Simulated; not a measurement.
A series of calculations on BNH₄F₂

### Relaxation

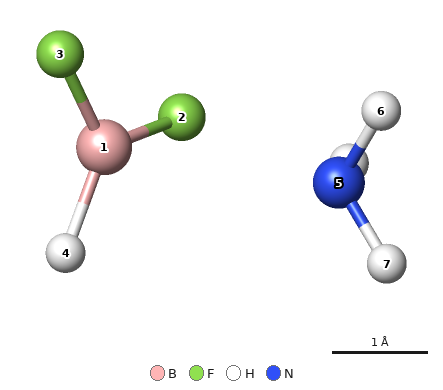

This is the input geometry for a relaxation of BNH₄F₂. Style: ball-and-stick. Shown at a tilt.

The run was meant to prepare an end point of a later path (reaction) calculation, from a guessed geometry; whether the relaxed structure still is that end point isn't judged here.

All numbers below come from an electronic-structure code, RKS BHLYP-D4/def2-SVP.

Input file:
```yaml
crystal:
  periodic: [false, false, false]
  atoms:
    - { symbol: B, position_ang: [0.034221, -0.421751, -0.076746] }
    - { symbol: F, position_ang: [-0.218135, -0.552293, 1.211361] }
    - { symbol: F, position_ang: [1.272929, -0.57932, -0.464137] }
    - { symbol: H, position_ang: [-0.852471, -0.304905, -0.864613] }
    - { symbol: "N", position_ang: [0.086399, 2.165272, 0.817243] }
    - { symbol: H, position_ang: [0.959781, 2.579745, 1.11471] }
    - { symbol: H, position_ang: [-0.594181, 2.906157, 0.715834] }
    - { symbol: H, position_ang: [-0.228942, 1.545595, 1.579248] }
basis:
  gaussian: { orbitals: def2-SVP }
hamiltonian:
  xc: { name: BHLYP }
  dispersion: d4
relax:
  f_tol: 0.03
  max_steps: 50
```

Launched with:
```bash
dft run input.yaml --threads 1 --pin off --max-ram 2048MiB --backend cpu --events-out ev --progress --plain --runs-dir out
```

Question: What does the optimiser find from here?

Answer: After 15 accepted moves (18 points after the start) the energy has fallen by 67.0 kJ/mol. The largest force component goes from 0.83 to 0.0072 eV/Å. The line search rejected the trial steps at points 1, 7, 10 of the run, counted from 0. The forces were under the threshold at step 14 (counted from 0), but the run went on from there. The atom that moves furthest after the best rigid fit is H7 (1.01 Å). Largest moves by element: H 1.01 Å, F 0.74 Å, B 0.61 Å, N 0.49 Å. Near-neighbour distances that change, for instance: B1–N5 2.738 → 1.675 Å, B1–F3 1.307 → 1.368 Å, B1–F2 1.319 → 1.368 Å, B1–H4 1.192 → 1.215 Å. New bonds form, among them: B1–N5 (2.74 → 1.67 Å). Bond angles that change, for instance: F2–B1–H4 120.9° → 115.4°, F2–B1–F3 117.3° → 113.3°.

The structure at the end:

```xyz
8

B     0.0485    0.1282    0.1765
F     0.1853   -0.6383    1.3014
F     1.1694    0.1431   -0.6076
H    -1.0029   -0.0015   -0.4186
N     0.0132    1.6842    0.7952
H     0.8733    1.8512    1.3080
H    -0.0578    2.3675    0.0505
H    -0.7694    1.8040    1.4275
```

After the run, drawn alike:

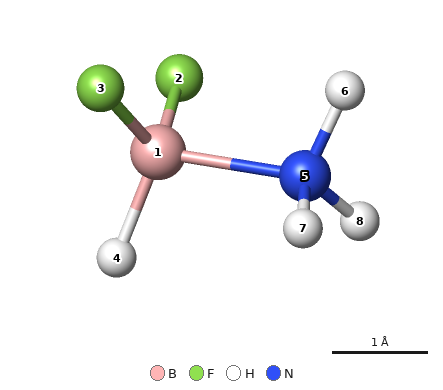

### Relaxation

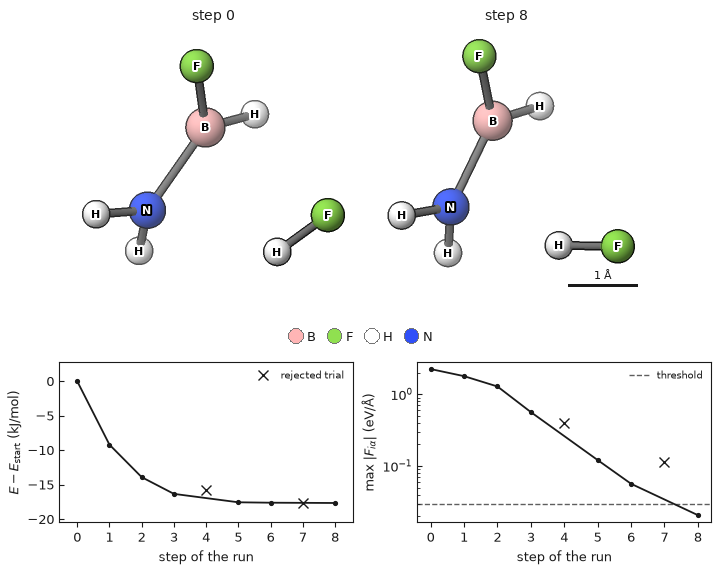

First and last geometry of a relaxation of BNH₄F₂, with the history of the run. The picture is a ball-and-stick view, seen at a tilt.

The run was meant to prepare an end point of a later path (reaction) calculation, from a guessed geometry; whether the relaxed structure still is that end point isn't judged here.

Method: RKS BHLYP-D4/def2-SVP.

Input file:
```yaml
crystal:
  periodic: [false, false, false]
  atoms:
    - { symbol: B, position_ang: [0.095533, 0.530104, -0.244845] }
    - { symbol: F, position_ang: [-0.275224, -0.388751, 2.078726] }
    - { symbol: F, position_ang: [1.235411, -0.114889, -0.387848] }
    - { symbol: H, position_ang: [-0.927973, 0.068045, -0.644396] }
    - { symbol: "N", position_ang: [0.141428, 1.878397, 0.348477] }
    - { symbol: H, position_ang: [1.024385, 2.338528, 0.494233] }
    - { symbol: H, position_ang: [-0.641914, 2.501667, 0.270662] }
    - { symbol: H, position_ang: [-0.192046, 0.5254, 2.117891] }
basis:
  gaussian: { orbitals: def2-SVP }
hamiltonian:
  xc: { name: BHLYP }
  dispersion: d4
relax:
  f_tol: 0.03
  max_steps: 50
```

Command:
```bash
dft run input.yaml --threads 1 --pin off --max-ram 2048MiB --backend cpu --events-out ev --progress --plain --runs-dir out
```

> What do the curves and the structures tell?

It converged. The largest move after the best rigid fit is that of F2, 0.47 Å. By element the largest moves are F 0.47 Å, H 0.26 Å, N 0.17 Å, B 0.14 Å. Near-neighbour distances that change, for instance: B1–N5 1.474 → 1.406 Å, F2–H8 0.919 → 0.925 Å. Over 6 accepted moves (8 points after the start) the energy falls by 17.6 kJ/mol. The largest force component goes from 2.2 to 0.021 eV/Å. The line search rejected the trial steps at points 4, 7 of the run, counted from 0.

Limits of the set-up: the start holds two separate molecules, 2.3 Å apart at their closest, whose relative position is a soft coordinate.

### Path

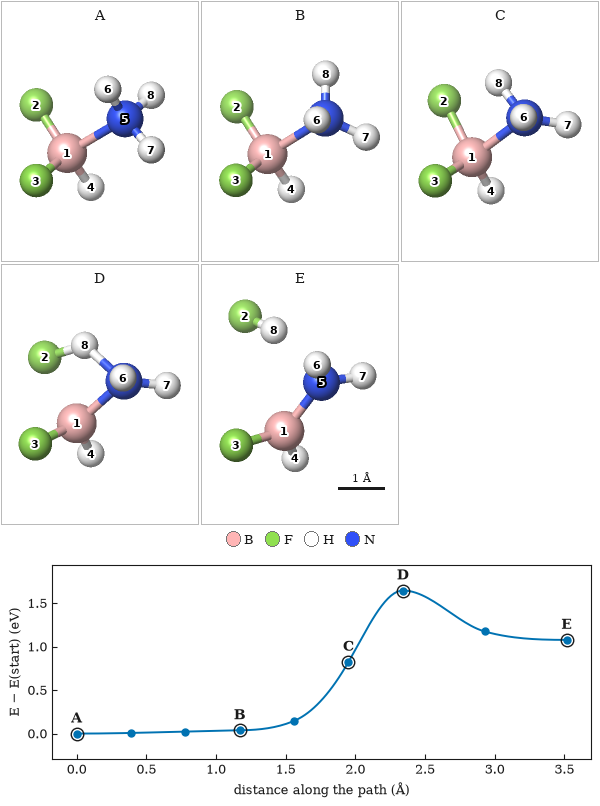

A nudged-elastic-band calculation for BNH₄F₂. Images are numbered from 0 (start) to 8 (end). Frames A to E are images 0, 3, 5, 6, 8. The picture is a ball-and-stick view, seen from a free direction.

All numbers below come from an electronic-structure code, RKS BHLYP-D4/def2-SVP. Set-up: 7 movable images; climbing image; force threshold 0.05 eV/Å; iteration limit 60; starting path through a guess of the saddle point.

### Describe the mechanism and the energy profile.

Forward barrier 1.65 eV, backward barrier 0.57 eV, with image 6 at the top; the reaction energy is +1.08 eV. Breaking: B1–F2 (1.37 → 1.75 at the top → 2.94 Å), N5–H8 (1.01 → 1.36 at the top → 1.88 Å). Forming: F2–H8 (2.63 → 1.08 at the top → 0.93 Å). The band is converged. At the top, the vibrational analysis gives one imaginary mode (1017i cm⁻¹), as a transition state must have.

The run took 5 min on 1 thread of Arm Neoverse V1 (shared host), peak memory 0.14 GiB.
